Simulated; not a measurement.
## Electronic structure of C3H5FGe in real space

The calculation's input:

```
crystal:
  periodic: [false, false, false]
  atoms:
    - symbol: C
      position_ang: [0.784444, 0.139831, -1.144345]
    - symbol: C
      position_ang: [-0.365121, -0.286651, -0.287055]
    - symbol: C
      position_ang: [-0.478936, -0.145447, 1.059102]
    - symbol: F
      position_ang: [-1.699421, -0.362391, 3.590536]
    - symbol: Ge
      position_ang: [-2.128693, -0.812094, 1.914899]
    - symbol: H
      position_ang: [0.448584, 0.855967, -1.925945]
    - symbol: H
      position_ang: [1.208935, -0.728361, -1.694453]
    - symbol: H
      position_ang: [1.591822, 0.613669, -0.553062]
    - symbol: H
      position_ang: [-1.202603, -0.768296, -0.837327]
    - symbol: H
      position_ang: [0.343029, 0.331443, 1.627926]
basis:
  gaussian:
    orbitals: def2-TZVPD
total_charge: 0
hamiltonian:
  xc: {name: PBE0}
output: {forces: true, orbitals: {seedname: orbitals}}
```

Command:

```sh
dft run input.yaml --threads 2 --pin off --max-ram 4350MiB --events-out events.jsonl --progress --plain --runs-dir runs
```

Geometry: PBE-D3(BJ)/def2-SVP.

All numbers below come from an electronic-structure code, isolated molecule in a Gaussian basis; Kohn-Sham density functional theory, functional PBE0.

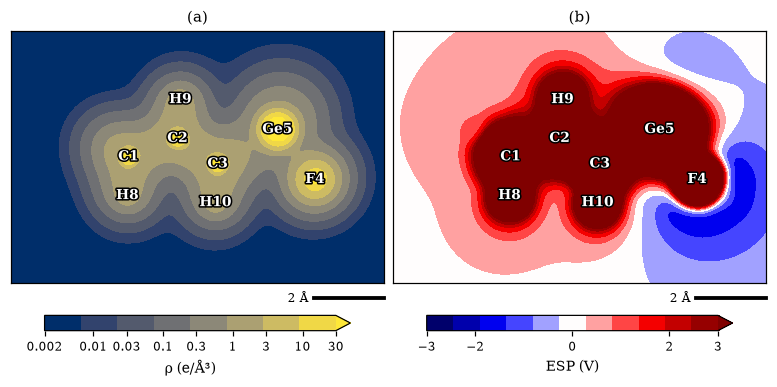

Figure 1. (a) electron density; (b) electrostatic potential on the plane of atoms C2, C3 and H10.

### Describe what can be read from this map.

Atoms in the plane: C, F, Ge and H.
C–C (1.36 Å): the density is about 2.3 e/Å³ at the midpoint.
Ge–F (1.79 Å): ρ at the midpoint is about 0.86 e/Å³.
C–Ge (1.97 Å): ρ at the midpoint is about 0.86 e/Å³.
C–H (1.11 Å): ρ is about 1.9 e/Å³ halfway.
C–C (1.50 Å): ρ at the midpoint is about 1.8 e/Å³.
In this plane, outside the dense part of the molecule, the potential is most negative (−1.7 V) near F4.

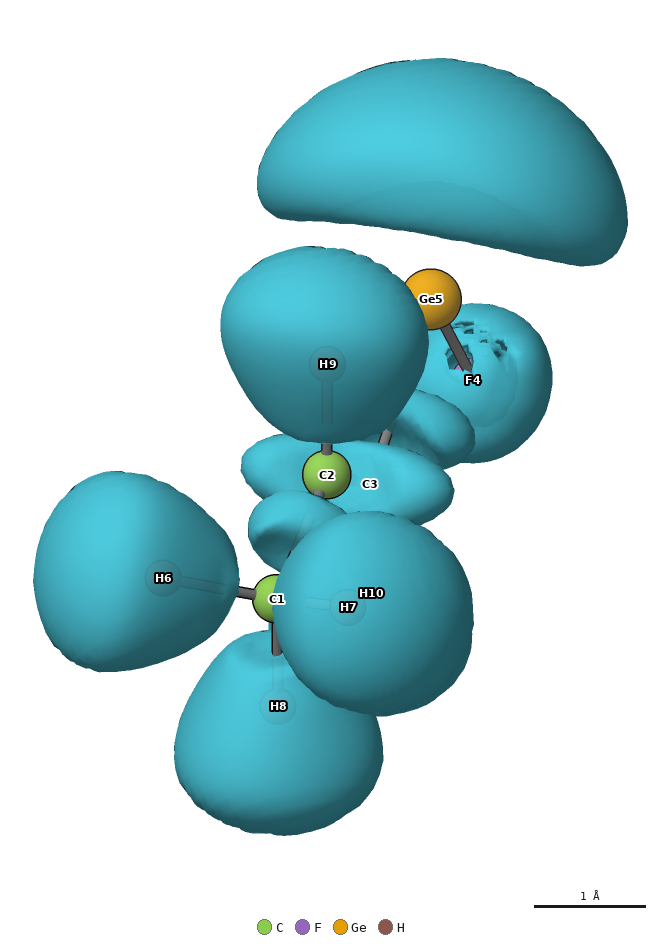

Figure 2. Isosurface of the electron localisation function at 0.8 (cyan), seen at an oblique angle. Core shells and regions of very low density are left out.

### Where are the electrons localised?

The ELF exceeds this value in two regions between bonded C–C atoms (shared pairs), five regions around hydrogen nuclei, one lobe of the valence shell of C pointing towards Ge (polar bonds), one lobe on Ge, pointing away from the bonds (lone pairs) and one region wrapped around F (its valence shell). Profiles from the grid: C–C (1.36 Å): the ELF peaks at about 0.95 between the atoms; localised, covalent bonding. Ge–F (1.79 Å): the ELF peaks at about 0.80 in the valence shell of F, 0.6 Å from its nucleus, and is about 0.25 at the midpoint.

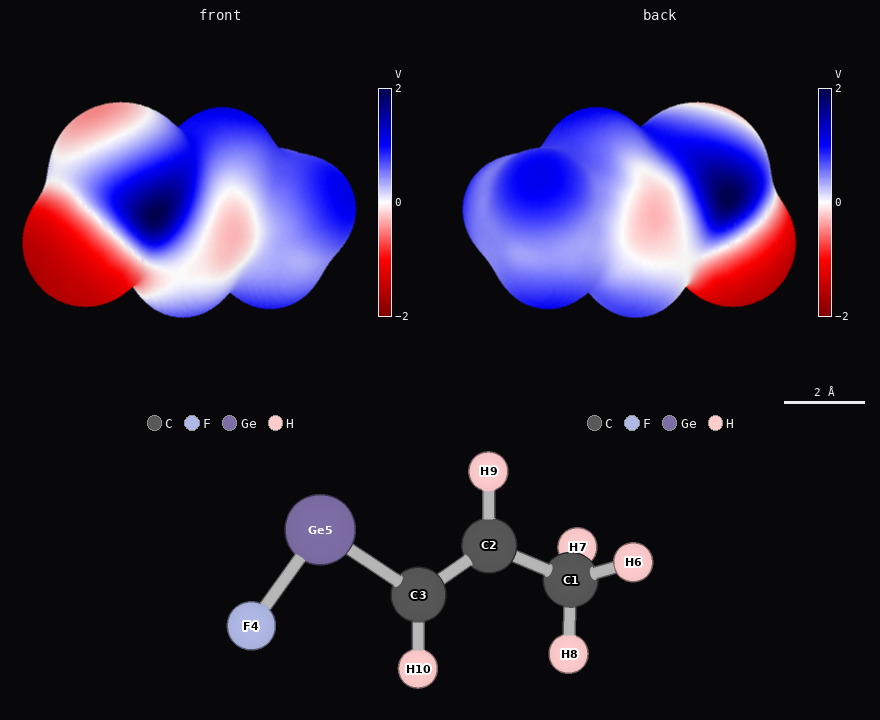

Figure 3. The electrostatic potential painted on the density surface at 0.002 e/bohr³, seen from the front and from behind; the colour scale runs from red (negative) to blue (positive). The bare structure is drawn below in the same view.

### Where is the surface potential most negative and most positive?

The most negative region (about −1.6 V) lies over F4, the most positive (about +1.9 V) over Ge5.

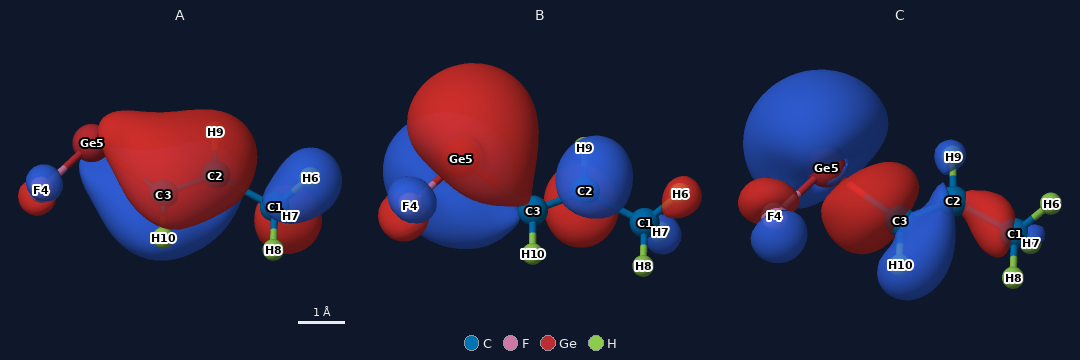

Figure 4. Three frontier orbitals at ±0.08 Å⁻³ᐟ² (blue and red are the two phases), in no order.

### Which picture is the HOMO−1, the HOMO and the LUMO?

A is the HOMO−1 (−8.01 eV). It lies mainly on C3 (about 40 %), C2 (about 30 %), Ge5 (about 10 %) and C1 (about 5 %); π-bonding across C3–C2. C is the HOMO (−6.92 eV). By Hirshfeld shares it lies mainly on Ge5 (about 60 %), C3 (about 25 %) and F4 (about 10 %). B is the LUMO (−2.41 eV). Its weight (Hirshfeld) is mainly on Ge5 (about 70 %) and C2 (about 15 %).

### What is the HOMO–LUMO gap?

4.51 eV between the orbital energies.

Run time: the run behind this (10 atoms in its input) took 30 s on 2 threads of AMD EPYC (Zen 3). The host was shared, so the time is rough. The program was a development build.
